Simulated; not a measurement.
# CH3 on Al(111), fcc start, 2x2 cell: work function, bands and core levels

What would XPS and UPS show for CH3 on Al(111), fcc start, 2x2 cell?

Calculated with an electronic-structure code; DFT, PBE, plane-wave PAW, default files, scalar-relativistic.

### Step 1. The structure

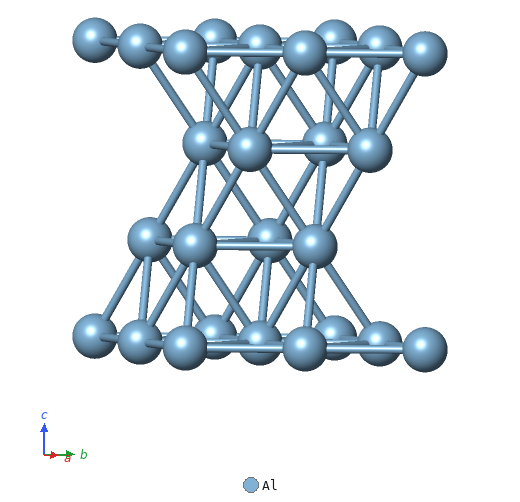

The cell as given, from the side, with the c axis up (aluminium light blue). 2×2×1 cells are drawn. Some periodic images of atoms are drawn too.

The cell holds 4 atoms: 4 Al. Cell: a = 2.857 Å, b = 2.857 Å, c = 21.997 Å, α = 90.0°, β = 90.0°, γ = 60.0°. It derives from Al. Vacuum lies along c.

### Step 2. The clean face

The clean face is the reference for what the added atoms change.

The input, input.yaml:

```yaml
crystal:
  lattice:
    - [2.856711396, 0.0, 0.0]
    - [1.428355698, 2.4739846402, 0.0]
    - [0.0, 0.0, 21.9974852626]
  atoms:
    - { symbol: Al, position: [0.0, 0.0, 0.659051937] }
    - { symbol: Al, position: [0.666666667, 0.666666667, 0.553017312] }
    - { symbol: Al, position: [0.333333333, 0.333333333, 0.446982688] }
    - { symbol: Al, position: [0.0, 0.0, 0.340948063] }
kpoints:
  mp_grid: { grid: [18, 18, 1] }
scf:
  occupations: { method: fermi_dirac, width: 0.05 }
  n_extra_bands: 12
hamiltonian:
  xc: pbe
  pseudopotentials: { kind: paw }
output:
  forces: true
  write_potential: true
  volumetric_format: []
  dos:
    projected: true
    de: 0.05
    e_range: [-30, 12]
    method: { smearing: { sigma: 0.1, scheme: gaussian } }
efield:
  axis: 3
  dipole_correction: true
relax:
  f_tol: 0.03
  max_steps: 50
  constraints: [{ sites: [2, 3] }]
```

Run with:

```
> dft run input.yaml --threads 4 --pin off --max-ram 12288MiB --backend cpu --events-out ev --progress --plain --runs-dir out
```

Numbers of over 12 decimals in the logs are rounded to 6 here.

Output:

```text
scf.n_extra_bands = 12 over 6 filled bands (N_el = 12.0): the run solves 18 bands
Engine: dft, x86_64-unknown-linux-gnu
Pseudopotentials: kind: paw
Pseudopotential: Al, paw, valence charge 3, recommended cutoff 420 eV (normal), Al.paw
Functional definition: PBE
  parameter kappa = 0.804
  parameter beta = 0.066725
  exchange = pbe_x(kappa = kappa, mu = beta*pi^2/3)
  correlation = pbe_c(beta = beta)
Crystal: 4 atoms, lattice volume = 155.466 Å³
Basis set: ecut = 420 eV, 3061 PW (Γ), exchange–correlation on 40×40×300 points (8 copies of the dense FFT grid, shifted against one another)
Bands: 18, of which v1, the nominal top of the filled ones, is band 6 counted from 1 (5 counted from 0)
Symmetry: 6 space group operations
k-points: 37 of 324 (time reversal used)
Non-local potential: Al, projectors of the file, l = 0: 2, l = 1: 2, l = 2: 1
PAW form: soft (Blöchl's): semilocal exchange-correlation on the pseudo side does not see the compensation charge
PAW one-centre angular grid: Al, 110 points (default); XC on 64 Gauss nodes
Initial density: superposition of atomic densities (neutral atoms: chi_scale 0, normalization atom), corrected by the library's trained network
Initial wavefunctions: pseudopotential atomic-orbital guess
Functional: x = pbe(κ = 0.804, μ = 0.219515), c = pbe(β = 0.066725)
SCF iter   1: F=—  HF=-2149.258713 eV  |F-HF|=—  |Δ(HF+E_count)|=         —  Δρ=1.41e-3  dr2=3.94e-2  ethr=1.77e-3  p=0.000 e·Å  D=3.01e-14 V/Å  ΔV_dip=-0.00 eV  dr2_dipole=4.37e-8  V_vac-E_F(+/−)=3.98/3.98 eV  ⟨swp⟩=8.9  Hψ=5531  notcnv=0  defer=60
efield: sawtooth ramp at fractional position 0.9500 (placed from the atoms, in the widest stretch of the axis that holds none; the zero of the levels goes with the place), width 0.1000; the density the first Hamiltonian is built on has a dipole p = 0.000 e·Å; the dipole correction subtracts the counter field D = 3.01e-14 V/Å, which shifts the + side's vacuum level by -0.00 eV against the − side's; the planar-averaged density in the ramp window peaks in size at 1.0e-4 e/Å³
preconditioner: auto → LDOS  [metal: Δε(μ)=0.020 eV  Ē_g=9.222 eV  σ=0.050 eV  W_gap=0.10  n_scr=12 (ndim 8)  ℏωp=10.3 eV  f_vac=0.460  D(μ)=2.35/eV (n_scr^D=10)  β→1.0]
SCF iter   2: F=—  HF=-2149.256720 eV  |F-HF|=—  |Δ(HF+E_count)|=   1.99e-3  Δρ=5.84e-4  dr2=1.65e-3  ethr=3.28e-4  p=0.000 e·Å  D=3.67e-7 V/Å  ΔV_dip=-0.00 eV  dr2_dipole=3.10e-8  V_vac-E_F(+/−)=4.06/4.06 eV  ⟨swp⟩=2.3  Hψ=1138  notcnv=0  defer=152
SCF iter   3: F=—  HF=-2149.256719 eV  |F-HF|=—  |Δ(HF+E_count)|=   3.19e-7  Δρ=2.84e-4  dr2=7.99e-4  ethr=1.38e-5  p=-0.000 e·Å  D=-4.98e-7 V/Å  ΔV_dip=0.00 eV  dr2_dipole=4.74e-10  V_vac-E_F(+/−)=4.05/4.05 eV  ⟨swp⟩=2.7  Hψ=806  notcnv=0  defer=154
iter 4 did not close the SCF: its close was put off for the readings that it lacked (scf_convergence_deferred on its scf_iter line)
SCF iter   4: F=-2149.256638 eV  HF=-2149.256644 eV  |F-HF|=6.16e-6  |Δ(HF+E_count)|=   7.53e-5  Δρ=4.38e-5  dr2=1.20e-5  ethr=6.66e-6  p=0.000 e·Å  D=4.13e-8 V/Å  ΔV_dip=-0.00 eV  dr2_dipole=3.88e-11  V_vac-E_F(+/−)=4.05/4.05 eV  ⟨swp⟩=2.0  Hψ=650  notcnv=0  defer=154
iter 5 did not close the SCF: its close was put off for the readings that it lacked (scf_convergence_deferred on its scf_iter line)
SCF iter   5: F=-2149.256645 eV  HF=-2149.256645 eV  |F-HF|=1.73e-7  |Δ(HF+E_count)|=   9.80e-7  Δρ=9.72e-6  dr2=3.26e-7  ethr=1.00e-7  p=0.000 e·Å  D=7.39e-8 V/Å  ΔV_dip=-0.00 eV  dr2_dipole=1.31e-11  V_vac-E_F(+/−)=4.05/4.05 eV  ⟨swp⟩=2.3  Hψ=844  notcnv=0  defer=154
SCF iter   6: F=-2149.256645 eV  HF=-2149.256645 eV  |F-HF|=1.17e-8  |Δ(HF+E_count)|=   2.90e-7  Δρ=2.22e-6  dr2=4.28e-8  ethr=2.71e-9  p=0.000 e·Å  D=3.37e-8 V/Å  ΔV_dip=-0.00 eV  dr2_dipole=2.72e-13  V_vac-E_F(+/−)=4.05/4.05 eV  ⟨swp⟩=13.1  Hψ=4829  notcnv=0
SCF 1 converged in 6 iterations: F = -2149.256645 eV  dr2 = 4.28e-8
  greatest PAW one-centre occupation: 0.464 electrons in one spin orbital (limit 2), on the Al atom at site 3 (counted from 0), in its partial waves of l = 0
relax step   1: F+E_penalty+E_count = -2149.25664547 eV  Δ(F+E_penalty+E_count) = +0.000e0 eV  max|allowed force component| = 1.258e-1 eV/Å  Δτ_max = 0.0000 Å  (6 SCF iters, dr2 threshold 2.25e-5 eV, accepted)
Initial density: handed on by an earlier stage of this run
Initial wavefunctions: those handed on with the density
iter 1 solved again at ethr=1.70e-4 eV; its pass at ethr=3.10e-3 eV (dr2=2.04e-2 eV) is discarded
SCF iter   1: F=—  HF=-2149.260152 eV  |F-HF|=—  |Δ(HF+E_count)|=         —  Δρ=9.79e-4  dr2=2.04e-2  ethr=1.70e-4  p=0.000 e·Å  D=3.33e-8 V/Å  ΔV_dip=-0.00 eV  dr2_dipole=3.78e-3  V_vac-E_F(+/−)=4.04/4.04 eV  ⟨swp⟩=1.9  Hψ=2783  notcnv=0  defer=170
efield: sawtooth ramp at fractional position 0.9500 (handed on by an earlier solve), width 0.1000; the density the first Hamiltonian is built on has a dipole p = 0.000 e·Å; the dipole correction subtracts the counter field D = 3.33e-8 V/Å, which shifts the + side's vacuum level by -0.00 eV against the − side's; the planar-averaged density in the ramp window peaks in size at 3.2e-6 e/Å³
preconditioner: auto → LDOS  [metal: Δε(μ)=0.019 eV  Ē_g=9.219 eV  σ=0.050 eV  W_gap=0.10  n_scr=12 (ndim 8)  ℏωp=10.3 eV  f_vac=0.459  D(μ)=2.31/eV (n_scr^D=10)  β→1.0]
SCF iter   2: F=—  HF=-2149.258723 eV  |F-HF|=—  |Δ(HF+E_count)|=   1.43e-3  Δρ=5.60e-4  dr2=2.00e-3  ethr=1.70e-4  p=-0.000 e·Å  D=-6.16e-5 V/Å  ΔV_dip=0.00 eV  dr2_dipole=4.09e-4  V_vac-E_F(+/−)=4.03/4.03 eV  ⟨swp⟩=2.0  Hψ=657  notcnv=0  defer=170
SCF iter   3: F=—  HF=-2149.258475 eV  |F-HF|=—  |Δ(HF+E_count)|=   2.48e-4  Δρ=2.33e-4  dr2=6.11e-4  ethr=1.67e-5  p=0.000 e·Å  D=1.44e-4 V/Å  ΔV_dip=-0.00 eV  dr2_dipole=5.71e-5  V_vac-E_F(+/−)=4.03/4.03 eV  ⟨swp⟩=2.2  Hψ=835  notcnv=0  defer=170
SCF iter   4: F=—  HF=-2149.258431 eV  |F-HF|=—  |Δ(HF+E_count)|=   4.40e-5  Δρ=2.18e-5  dr2=2.16e-6  ethr=5.09e-6  p=0.000 e·Å  D=1.96e-4 V/Å  ΔV_dip=-0.00 eV  dr2_dipole=7.73e-7  V_vac-E_F(+/−)=4.02/4.03 eV  ⟨swp⟩=1.7  Hψ=652  notcnv=0  defer=170
SCF iter   5: F=-2149.258434 eV  HF=-2149.258434 eV  |F-HF|=2.43e-7  |Δ(HF+E_count)|=   3.20e-6  Δρ=8.48e-6  dr2=4.65e-7  ethr=8.25e-9  p=0.000 e·Å  D=2.20e-4 V/Å  ΔV_dip=-0.00 eV  dr2_dipole=3.29e-9  V_vac-E_F(+/−)=4.02/4.03 eV  ⟨swp⟩=16.1  Hψ=4941  notcnv=0
SCF 2 converged in 5 iterations: F = -2149.258434 eV  dr2 = 4.65e-7
  greatest PAW one-centre occupation: 0.464 electrons in one spin orbital (limit 2), on the Al atom at site 0 (counted from 0), in its partial waves of l = 0
relax step   2: F+E_penalty+E_count = -2149.25843415 eV  Δ(F+E_penalty+E_count) = -1.789e-3 eV  max|allowed force component| = 3.864e-2 eV/Å  Δτ_max = 0.0430 Å  (5 SCF iters, dr2 threshold 9.90e-7 eV, accepted)
SCF iter   1: F=—  HF=-2149.258631 eV  |F-HF|=—  |Δ(HF+E_count)|=         —  Δρ=1.96e-4  dr2=6.71e-4  ethr=3.98e-5  p=0.000 e·Å  D=2.20e-4 V/Å  ΔV_dip=-0.00 eV  dr2_dipole=1.14e-4  V_vac-E_F(+/−)=4.03/4.03 eV  ⟨swp⟩=2.6  Hψ=1719  notcnv=0  defer=166
efield: sawtooth ramp at fractional position 0.9500 (handed on by an earlier solve), width 0.1000; the density the first Hamiltonian is built on has a dipole p = 0.000 e·Å; the dipole correction subtracts the counter field D = 2.20e-4 V/Å, which shifts the + side's vacuum level by -0.00 eV against the − side's; the planar-averaged density in the ramp window peaks in size at 3.0e-6 e/Å³
preconditioner: auto → LDOS  [metal: Δε(μ)=0.036 eV  Ē_g=9.212 eV  σ=0.050 eV  W_gap=0.17  n_scr=12 (ndim 8)  ℏωp=10.3 eV  f_vac=0.460  D(μ)=2.30/eV (n_scr^D=10)  β→1.0]
SCF iter   2: F=—  HF=-2149.258555 eV  |F-HF|=—  |Δ(HF+E_count)|=   7.51e-5  Δρ=1.40e-4  dr2=1.00e-4  ethr=5.59e-6  p=0.000 e·Å  D=2.48e-4 V/Å  ΔV_dip=-0.01 eV  dr2_dipole=1.07e-5  V_vac-E_F(+/−)=4.02/4.03 eV  ⟨swp⟩=1.4  Hψ=1001  notcnv=0  defer=166
SCF iter   3: F=—  HF=-2149.258549 eV  |F-HF|=—  |Δ(HF+E_count)|=   6.76e-6  Δρ=2.71e-5  dr2=1.23e-5  ethr=8.37e-7  p=0.000 e·Å  D=1.56e-4 V/Å  ΔV_dip=-0.00 eV  dr2_dipole=3.29e-6  V_vac-E_F(+/−)=4.02/4.03 eV  ⟨swp⟩=2.5  Hψ=777  notcnv=0  defer=166
SCF iter   4: F=—  HF=-2149.258574 eV  |F-HF|=—  |Δ(HF+E_count)|=   2.52e-5  Δρ=8.01e-6  dr2=1.24e-6  ethr=1.03e-7  p=0.000 e·Å  D=1.22e-4 V/Å  ΔV_dip=-0.00 eV  dr2_dipole=2.57e-7  V_vac-E_F(+/−)=4.02/4.03 eV  ⟨swp⟩=1.5  Hψ=538  notcnv=0  defer=166
SCF iter   5: F=-2149.258574 eV  HF=-2149.258574 eV  |F-HF|=5.14e-9  |Δ(HF+E_count)|=   2.66e-8  Δρ=1.91e-6  dr2=2.39e-8  ethr=8.33e-10  p=0.000 e·Å  D=1.18e-4 V/Å  ΔV_dip=-0.00 eV  dr2_dipole=6.98e-9  V_vac-E_F(+/−)=4.02/4.03 eV  ⟨swp⟩=11.8  Hψ=4066  notcnv=0
SCF 3 converged in 5 iterations: F = -2149.258574 eV  dr2 = 2.39e-8
relax step   3: F+E_penalty+E_count = -2149.25857386 eV  Δ(F+E_penalty+E_count) = -1.397e-4 eV  max|allowed force component| = 3.446e-3 eV/Å  Δτ_max = 0.0055 Å  (5 SCF iters, accepted)
NSCF: frozen V_eff on 37 k-points
the band table was solved once a step of the walk had ended and its energy, with any forces and stress, was formed, with the checks that follow a solve (5967 applications of the Hamiltonian). They found nothing against the state; the energy, forces and stress were not computed again (output.eigenvalues in the input reference)
WARN: The input density's exchange-correlation potential varies sharply where the density is thin. Do not read a vacuum level from v_tot or v_xc, or from such a field of the output density. On a cell that repeats whose density bears no net charge and no dipole along the vacuum's axis use v_es (v_loc + v_h of the components); under efield.dipole_correction with no amplitude use v_es + v_field, which holds any external [...]
SCF converged after 5 iterations
Free energy (F): -2149.258574 eV
Harris-Foulkes:  -2149.258574 eV  (|F-HF|=5.14e-9)
Internal energy: -2149.240118 eV  (E = F + TS)
E sigma→0 (E₀):  -2149.249346 eV
Entropy (-TS):   -0.018456 eV (-4.614 meV/atom)
Fermi energy:    1.109540 eV
Dipole field:    D = -0.000009 V/Å  (p = -0.000008 e·Å, saw-weighted, corrected)
Work function:   Φ+ = 4.0248 eV   Φ− = 4.0246 eV
Levels:          The Fermi level and band energies are counted from a zero that moves with the ramp; work functions are not
--- Per-component energies (eV) ---
  E_band       = -36.810086
  E_kinetic    = 87.737833
  E_local      = -2239.659444  (includes V_loc(G=0)·N_el)
  E_nonlocal   = 41.740702
  E_hartree    = 1100.516787
  E_xc         = -156.907734
  E_vxc        = -113.085475  (∫ρ·V_xc dr)
  E_paw        = -1869.248704  (= ΣΔE_a)
  E_vpaw       = -14.574711  (= ΣTr[D̂ρ^β])
  E_aug_tail   = -0.000009  (compensation charges beyond the density's cutoff)
  E_efield     = 0.000000  (sawtooth field / dipole correction)
  E_vefield    = -0.000002  (∫n·V_field dr)
  E_ewald      = 886.580450
  E_smearing   = -0.018456  (= −TS)
  E_closure    = -0.000000  (closes the sum)
  Σ components = -2149.258574   (vs F -2149.258574, Δ=0.00e0)
--- Forces (eV/Å), atoms counted from 1 ---
  atom   1  Al     0.00000000    -0.00000000     0.00344606
  atom   2  Al    -0.00000000    -0.00000000    -0.00254943
  atom   3  Al     0.00000000     0.00000000     0.02729537
  atom   4  Al     0.00000000     0.00000000    -0.02816865
  max |Σ_I F_I| component: 2.34e-5 eV/Å
--- Band table (eV; the first three rows and the last of 37) ---
  k-point 0: bands = [... 2 lower, -7.0033, -4.7404, -2.2777, 0.6417, 3.2028, 4.6949, 5.0658, 6.6550, ... 8 higher]
  k-point 1: bands = [... 2 lower, -6.9298, -4.6670, -2.2078, 0.7114, 3.2724, 4.7676, 5.1396, 6.7259, ... 8 higher]
  k-point 2: bands = [... 2 lower, -6.7096, -4.4473, -1.9983, 0.9193, 3.4787, 4.9838, 5.3596, 6.9304, ... 8 higher]
  k-point 36: bands = [... 2 lower, -1.8675, -0.9567, -0.9490, -0.8224, 0.4838, 0.4847, 1.5028, 3.0262, ... 8 higher]
--- Relaxed structure (3 steps of the walk, 3 accepted, 0 SCFs on fresh bases) ---
  F+E_penalty+E_count = -2149.25857386 eV   max|allowed force component| = 3.446e-3 eV/Å
  atoms:
    - { symbol: Al, position: [-1.1031570951960613e-18, 0, 0.657762] }
    - { symbol: Al, position: [0.666667, 0.666667, 0.551293] }
    - { symbol: Al, position: [0.333333, 0.333333, 0.446983] }
    - { symbol: Al, position: [0.0, 0.0, 0.340948] }
```

Wall time 4.7 s (4 threads of Intel Xeon Platinum 8559C (Emerald Rapids), shared host); peak memory 0.5 GiB; 14 s of CPU time.

Relaxation path:

```csv
step,energy less that of the first step (eV),largest force component (eV/Å)
1,0.0000,0.1258
2,-0.0018,0.0386
3,-0.0019,0.0034
```

The run keeps the 6 symmetry operations that it works with, so distortions that break them were not tested.

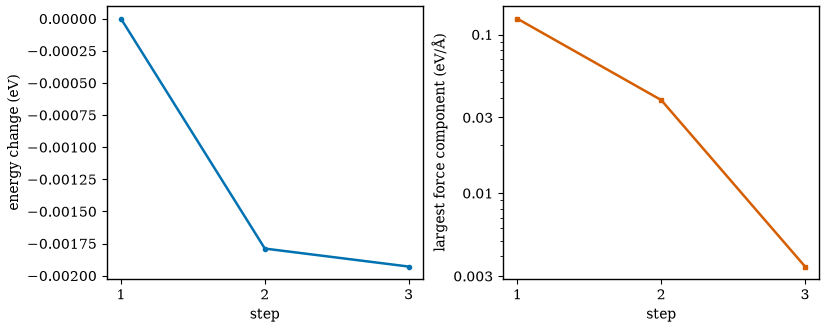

Energy and largest force along the relaxation.

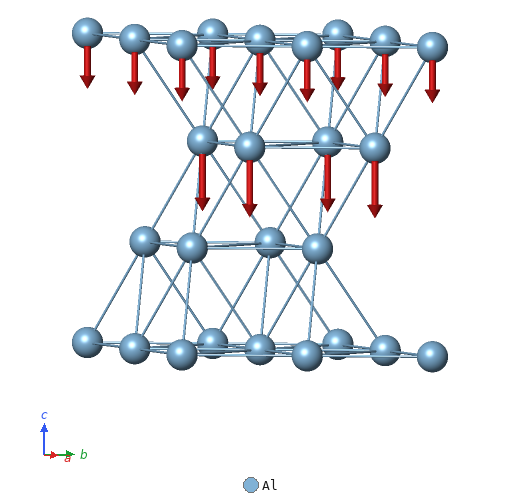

Displacements in the relaxation, exaggerated; the longest in the cell stands for 0.04 Å. 2×2×1 cells are drawn. Some periodic images of atoms are drawn too.

The atoms that moved most (Å):

```csv
atom,dx,dy,dz,length
Al2,0.000,0.000,-0.038,0.038
Al1,0.000,0.000,-0.028,0.028
```

Final coordinates:

```xyz
4
Lattice="2.8567 0.0000 0.0000 1.4284 2.4740 0.0000 0.0000 0.0000 21.9975" Properties=species:S:1:pos:R:3
Al    0.0000    0.0000   14.4691
Al    2.8567    1.6493   12.1271
Al    1.4284    0.8247    9.8325
Al    0.0000    0.0000    7.5000
```

This step gave:

```yaml
free_energy: -2149.2586 eV
energy_at_zero_smearing: -2149.2493 eV
smearing_term_ts: 0.01846 eV
fermi_energy: 1.110 eV
symmetry_operations: 6
zero_of_energy: Fermi level
share_of_occupied_states_in_no_projected_shell: 0.0161 of the occupied states in the window
dos_at_the_fermi_level: 2.296 states/eV/cell
work_function_upper_face: 4.024 eV
work_function_lower_face: 4.026 eV
```

The planar mean, electrostatic potential oscillates, so the rows of the table below give means over windows of 2 Å about each position, cut where the curve ends. Its maxima inside the range that stand out by 2 % of the span (Å: eV): 8.7: -0.522, 11.0: -0.695, 13.3: -0.506. Its minima: 7.5: -7.29, 9.8: -7.43, 12.2: -7.42, 14.5: -7.28.

From the Fermi level. Planar mean, electrostatic potential against z; means over each step:

```csv
z (Å),"planar mean, electrostatic potential (eV)"
0,4.03
2,4.03
4,4.00
6,1.37
8,-4.63
10,-5.22
12,-5.25
14,-4.67
16,1.52
18,4.00
20,4.02
```

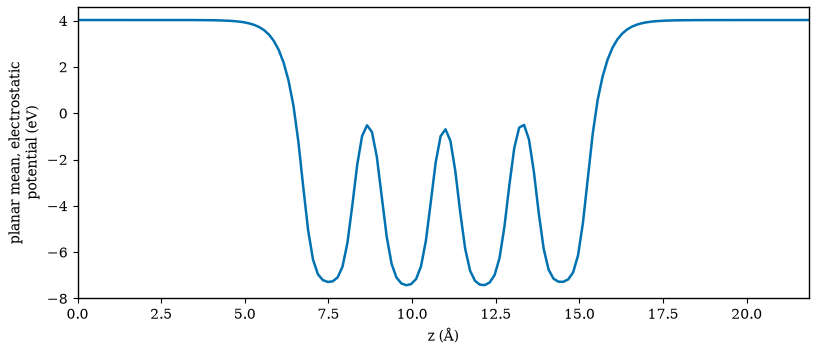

Planar mean, electrostatic potential against z.

The spectra weight each projected shell by its atomic cross section (Dirac–Hartree–Slater) and angular factor, for unpolarised light with the analyser at 54.7° from the beam. Broadening, on top of any smearing of the DOS itself: a Gaussian of 0.2 eV and a Lorentzian of 0.1 eV plus 0.03 times the binding energy (full widths), Fermi edge at 300 K. Each atom is damped by exp[−depth/(λ cos θ)], θ = 45° from the normal, λ from the universal curve. Curves are cut 10 eV under the photon energy, above any shell that the free atom's threshold puts out of reach, or at the lower edge of the window: 11.2 eV at 21.2 eV, 12.6 eV at 150 eV, 12.6 eV at 400 eV, 12.6 eV at 1486.7 eV and 12.6 eV at 5414.7 eV. Dipole terms alone, which is rough above 3 keV; no background, satellites or final-state effects.

Share of each shell in the spectrum's area (%), by photon energy:

```csv
shell,21.2 eV,150 eV,400 eV,1486.7 eV,5414.7 eV
Al 3s,52.0,43.1,58.1,81.1,93.5
Al 3p,48.0,56.9,41.9,18.9,6.5
```

Cross sections used, in Mb an electron:

```csv
shell,21.2 eV,150 eV,400 eV,1486.7 eV,5414.7 eV
Al 3s,0.15,0.028,0.0054,3.5e-4,1.3e-5
Al 3p,0.070,0.018,0.0019,4.0e-5,4.4e-7
```

At the Fermi level the DOS is 2.30 states/eV a cell, and on the broadened curves Al 3p holds 60 % of the total there.

(Part 1 of 5 ends here.)

[Logs are printed without paths, hosts, clocks, repeated set-up lines and the standing remarks that a program may print on its own settings, such as how far it seeks lower states.]

[Hosts, paths, dates, database ids (printed as entryN), source tags and the programs' standing remarks are cut or masked in the printed files.]

[Maps of the electrostatic potential energy from the program leave out the sawtooth potential of an applied field or a dipole correction, so their vacuum need not be flat; work functions include it.]
